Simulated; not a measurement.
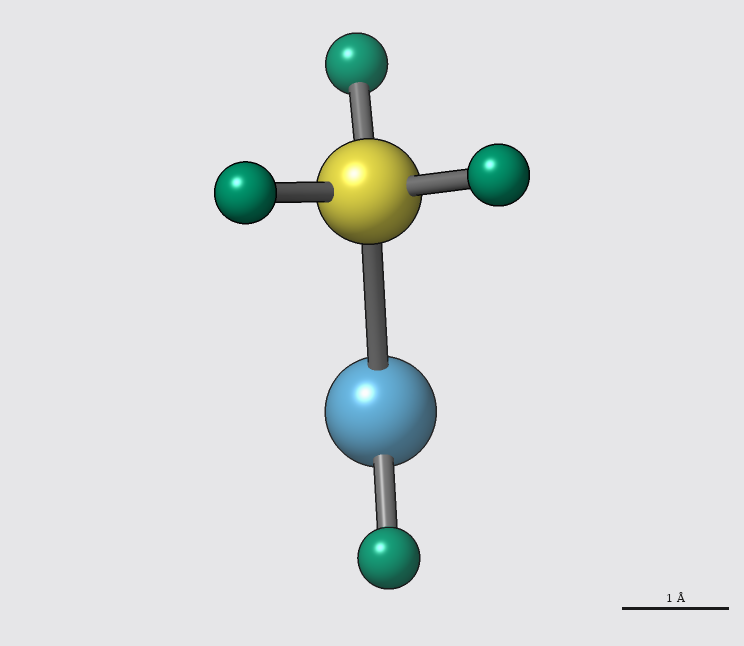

Ball-and-stick drawing of a structure. Every bond is drawn as one stick, whatever its order. Colours: aluminium blue, silicon yellow, hydrogen teal.

State: neutral, doublet. The geometry was computed by an optimisation with PBE0-D4/def2-TZVP. No frequency run is at hand to confirm it as a minimum.

What does the picture show?

Formula AlH₄Si. SMILES: `[AlH][SiH3]`. Among its groups: Si–H bond. It is an open-shell species. Coordination: 1 Al bent; 1 Si tetrahedral.

Timing: the PBE0-D4/def2-TZVP relaxation behind this (6 atoms in its input) took 12 s of wall time on 2 threads of Arm Neoverse V2. The host was shared with other jobs. The program was a development build.
